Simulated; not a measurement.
# H$_{2}$NO$_{3}$Tc: what the fields show

Input file:

```
crystal:
  periodic: [false, false, false]
  atoms:
    - {symbol: Tc, position_ang: [0.352294, 0.617247, 0.229089]}
    - {symbol: O, position_ang: [0.341337, 0.625834, 1.925874]}
    - {symbol: O, position_ang: [1.949775, 0.549529, -0.326642]}
    - {symbol: O, position_ang: [-0.490921, 1.974843, -0.330878]}
    - {symbol: N, position_ang: [-0.537169, -0.928023, -0.450561]}
    - {symbol: H, position_ang: [-0.057215, -1.824364, -0.579141]}
    - {symbol: H, position_ang: [-1.558102, -1.015057, -0.467741]}
basis:
  gaussian: {orbitals: def2-TZVP, initial_orbitals: start.molden}
hamiltonian: {xc: pbe0, dispersion: d4}
scf: {omitted_lower_state_checks: [starts]}
output: {forces: true, orbitals: {seedname: orbitals}}
```

Launched as:

```sh
dft run in.yaml --threads 4 --pin off --events-out ev --progress --plain --max-ram 3916MiB
```

Geometry: PBE-D4/def2-SVP; core potentials replace the inner electrons of Tc; not at a stationary point (largest force 1.6 eV/Å).

Method: RKS PBE0-D4/def2-TZVP.

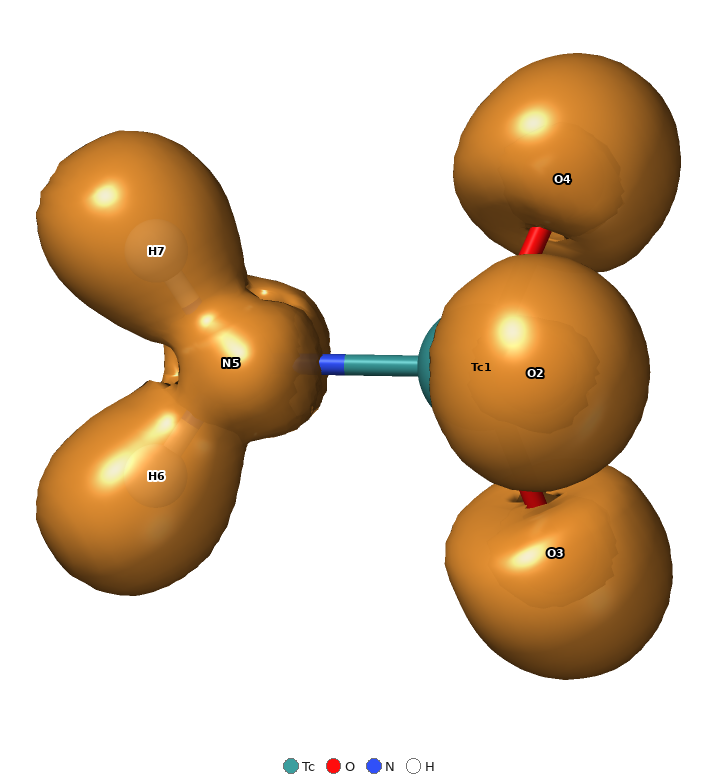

Figure 1. Isosurface of the electron localisation function at 0.75 (orange), seen across its widest extent. Core shells and regions of very low density are left out.

Q: Where are the electrons localised?

A: The ELF exceeds this value in three regions wrapped around O (the valence shell of each) and one joined region spread over several atoms (H, N), in which their bonds and any lone pairs are merged. Profiles from the grid: Tc–O (1.69 Å): the ELF peaks at about 0.75 in the valence shell of O, 0.5 Å from its nucleus, and drops to about 0.40 between the two atoms. Tc–N (1.91 Å): the ELF peaks at about 0.85 in the valence shell of N, 0.6 Å from its nucleus, and is about 0.35 at the midpoint.

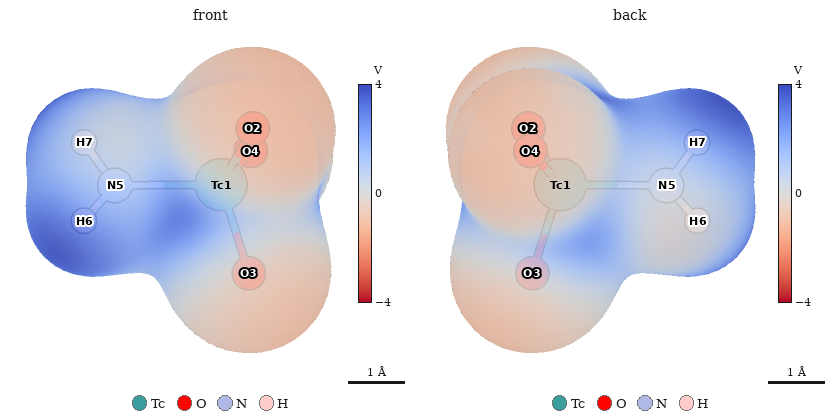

Figure 2. The electrostatic potential painted on the density surface at 0.004 e/bohr³, seen from the front and from behind; red is negative and blue positive.

Q: Which sites attract a positive test charge, and which a negative one?

A: A positive charge is drawn to the negative regions and a negative charge to the positive ones. The most negative region (about −1.1 V) lies over O2, the most positive (about +3.7 V) over H6 and H7. O2 is a likely acceptor of a hydrogen bond.

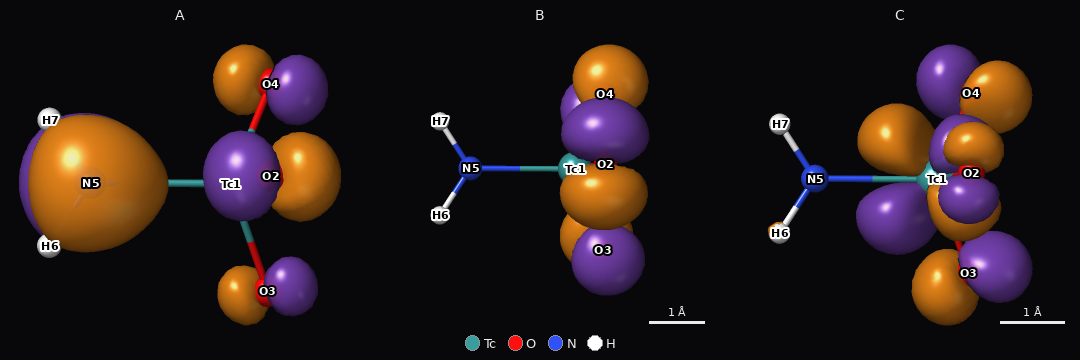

Figure 3. Three frontier orbitals at ±0.15 Å⁻³ᐟ² (orange and purple are the two phases), in no order.

Q: Which picture is the HOMO−1, the HOMO and the LUMO?

A: B is the HOMO−1 (−9.42 eV). By Hirshfeld shares it lies mainly on O2 (about 45 %), O4 (about 25 %) and O3 (about 25 %); largely a combination of lone pairs on O2, O4 and O3. A is the HOMO (−8.81 eV). By Hirshfeld shares it lies mainly on N5 (about 55 %), O2 (about 15 %) and O4 (about 5 %). C is the LUMO (−3.71 eV). It lies mainly on Tc1 (about 50 %), O3 (about 20 %), O4 (about 15 %) and O2 (about 10 %).

Q: What is the HOMO–LUMO gap?

A: 5.10 eV between the orbital energies.

Time and hardware: the PBE0-D4/def2-TZVP single point behind this (7 atoms in its input) took 2.1 s on 4 threads of Arm Neoverse V2. The host was shared, and the program was a development build.
